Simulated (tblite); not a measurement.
Energy and gradient calculation of CH₄BFOSi

The run: energy and gradient calculation of CH₄BFOSi, SMILES B[SiH]1OC1F. Method and program: GFN1-xTB, R-SCC (tblite 0.8.0).

The geometry comes from this level: GFN2-xTB.

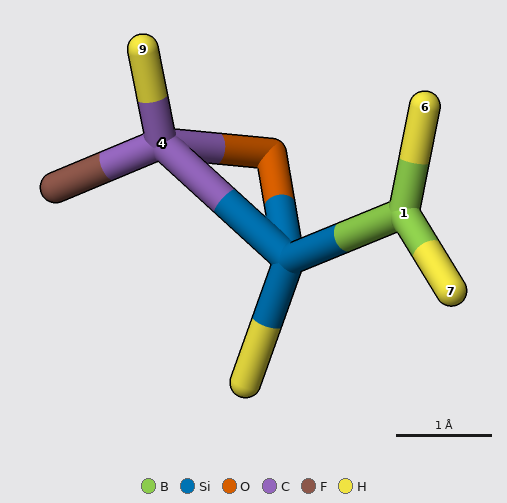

Fig. 1: The input geometry (stick view, seen at a tilt; atoms are numbered from 1 in the order of the input).

### Results in brief

```tsv
quantity	value
outcome	converged
total energy	−17.317856 hartree
basis functions	33
largest force	1.720 eV/Å
HOMO	−10.93 eV
LUMO	−9.38 eV
dipole moment	3.76 D
hardware	1 thread of Intel Xeon @ 2.50GHz (Skylake/Cascade Lake), 189 GiB of memory available, shared host
peak memory	0.067 GiB
```

### Input file (script.py)
```python
import json
import numpy as np
from tblite.interface import Calculator
from tblite.interface import symbols_to_numbers

geometry = """
B     -1.007230     0.256800    -1.534230
Si    -0.086640    -0.675860    -0.140170
O     -0.424660    -0.185240     1.442400
C      0.827630     0.338430     1.160390
F      1.835380    -0.247410     1.858450
H     -1.384120     1.355160    -1.398040
H     -1.161810    -0.243690    -2.579860
H      0.493750    -2.014320    -0.052280
H      0.907700     1.416140     1.243340
"""
lines = [l.split() for l in geometry.strip().splitlines()]
symbols = [l[0] for l in lines]
numbers = np.array(symbols_to_numbers(symbols))
positions = np.array([l[1:4] for l in lines], float) / 0.52917721

calculator = Calculator("GFN1-xTB", numbers, positions, charge=0, uhf=0)
calculator.set("verbosity", 0)
calculator.set("accuracy", 0.1)
sp = calculator.singlepoint()

print(f"total energy: {sp.get('energy'):.8f} Eh")
eps = np.atleast_2d(sp.get("orbital-energies")) * 27.211386
occ = np.atleast_2d(sp.get("orbital-occupations"))
filled = occ.sum(axis=0) if eps.shape[0] == 1 else occ[0]
homo = np.nonzero(filled > 0.5)[0].max()
print(f"HOMO {eps[0, homo]:.4f} eV")
if homo + 1 < eps.shape[1]:
    print(f"LUMO {eps[0, homo + 1]:.4f} eV, gap {eps[0, homo + 1] - eps[0, homo]:.4f} eV")
mu = sp.get("dipole") * 2.541746
print(f"dipole: {np.linalg.norm(mu):.4f} D, components " + " ".join(f"{c:.4f}" for c in mu))
q = sp.get("charges")
g = sp.get("gradient")
print("atom     charge      dE/dx        dE/dy        dE/dz   (Eh/bohr)")
for i, s in enumerate(symbols):
    print(f"{s:<2}{i + 1:<3} {q[i]:9.4f} {g[i, 0]:12.7f} {g[i, 1]:12.7f} {g[i, 2]:12.7f}")
print(f"gradient norm {np.linalg.norm(g):.6f} Eh/bohr")
out = {k: np.asarray(sp.get(k)).tolist() for k in ("energy", "gradient", "charges", "dipole", "orbital-energies", "orbital-occupations")}
out.update(symbols=symbols, positions=(positions * 0.529177210903).tolist())
json.dump(out, open("results.json", "w"))
```

Run as:
```bash
python script.py
```

### The program's output
```
total energy: -17.31785629 Eh
HOMO -10.9301 eV
LUMO -9.3769 eV, gap 1.5533 eV
dipole: 3.7646 D, components -0.7910 0.4743 -3.6499
atom     charge      dE/dx        dE/dy        dE/dz   (Eh/bohr)
B 1      0.1553    0.0029510    0.0081010   -0.0009546
Si2      0.3185   -0.0175000    0.0037158   -0.0271700
O 3     -0.4342    0.0245122    0.0116146   -0.0041501
C 4      0.3503   -0.0193837   -0.0067936    0.0264005
F 5     -0.2746   -0.0006226    0.0020212   -0.0027806
H 6     -0.0446    0.0026294   -0.0103367    0.0007761
H 7     -0.0634    0.0021642   -0.0002519    0.0129867
H 8     -0.0306    0.0055595   -0.0026318    0.0032094
H 9      0.0233   -0.0003099   -0.0054386   -0.0083174
gradient norm 0.058756 Eh/bohr
```

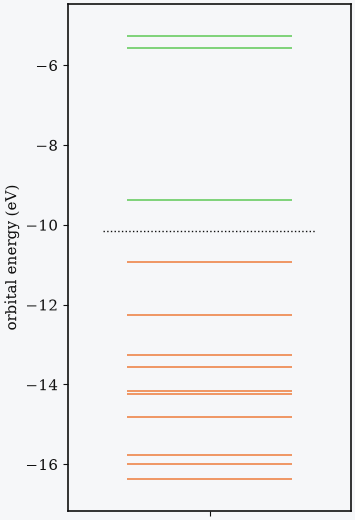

Fig. 2: Orbital energies near the frontier; the dotted line parts filled from empty levels, and levels within 0.02 eV of each other stand side by side. Highest filled −10.93 eV, lowest empty −9.38 eV, 1.55 eV apart.

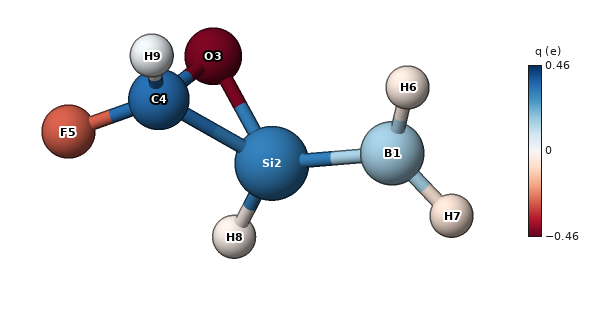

Fig. 3: Mulliken charges, as the colour of each atom (ball-and-stick view, seen at a tilt; atoms are numbered from 1 in the order of the input). By element: B +0.16, Si +0.32, O −0.43, C +0.35, F −0.27 and H −0.06 to +0.02 e.

Cost: the tblite run behind this (9 atoms in its input) needed 0.33 s of wall time on one thread of Intel Xeon at 2.5 GHz (Skylake/Cascade Lake). The machine was shared, so the time is rough.
